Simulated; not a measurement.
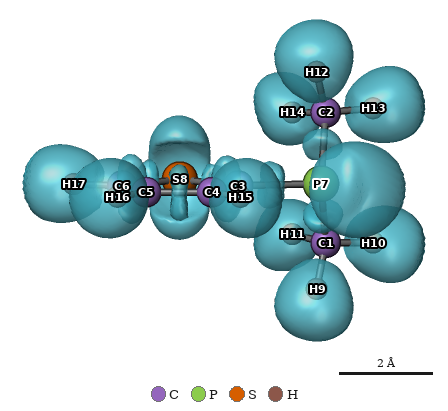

Figure 1: C6H9PS (SMILES CP(C)c1cccs1). Isosurface of the electron localisation function at 0.85 (cyan), seen at a tilt. Core shells and regions of very low density are left out.

Geometry: PBE-D3(BJ)/def2-SVP.

All numbers below come from isolated molecule in a Gaussian basis; Kohn-Sham density functional theory, functional PBE0.

```yaml
atoms:
  - { symbol: C, position_ang: [-1.0423, 0.6478, 2.6212] }
  - { symbol: C, position_ang: [1.1720, -0.6583, 1.4131] }
  - { symbol: C, position_ang: [-0.8922, 0.4321, -0.2097] }
  - { symbol: C, position_ang: [-1.0731, 1.1894, -1.3608] }
  - { symbol: C, position_ang: [-1.9490, 0.5858, -2.3135] }
  - { symbol: C, position_ang: [-2.4351, -0.6351, -1.8838] }
  - { symbol: P, position_ang: [0.1601, 0.8984, 1.2149] }
  - { symbol: S, position_ang: [-1.8255, -1.0485, -0.3191] }
  - { symbol: H, position_ang: [-1.8311, 1.4235, 2.5652] }
  - { symbol: H, position_ang: [-0.5021, 0.7730, 3.5815] }
  - { symbol: H, position_ang: [-1.5217, -0.3529, 2.6043] }
  - { symbol: H, position_ang: [1.8609, -0.7540, 0.5510] }
  - { symbol: H, position_ang: [1.7820, -0.5744, 2.3353] }
  - { symbol: H, position_ang: [0.5466, -1.5729, 1.4757] }
  - { symbol: H, position_ang: [-0.5778, 2.1604, -1.5033] }
  - { symbol: H, position_ang: [-2.2128, 1.0336, -3.2817] }
  - { symbol: H, position_ang: [-3.1208, -1.3159, -2.4042] }
```

Question: Describe the localisation domains.

Answer: At this value the surface marks out three regions between bonded C–C atoms (shared pairs), three regions between bonded C–P atoms (shared pairs), two regions between bonded C–S atoms (shared pairs), nine regions around hydrogen nuclei, one lobe on P, pointing away from the bonds (lone pairs) and one lobe on S, pointing away from the bonds (lone pairs, which may merge into one lobe).

Values along some short contacts:
C–C (1.38 Å): the ELF peaks at about 0.95 between the atoms (a covalent bond). C–S (1.73 Å): the ELF peaks at about 0.90 between the atoms; localised, covalent bonding.

The run behind this (17 atoms in its input) took 10 s of wall time on 4 threads of Arm Neoverse V1. The command was `dft run input.yaml --threads 4 --pin off --max-ram 7830MiB --events-out events.jsonl --progress --plain --runs-dir runs`. The host was shared, and the program was a development build.
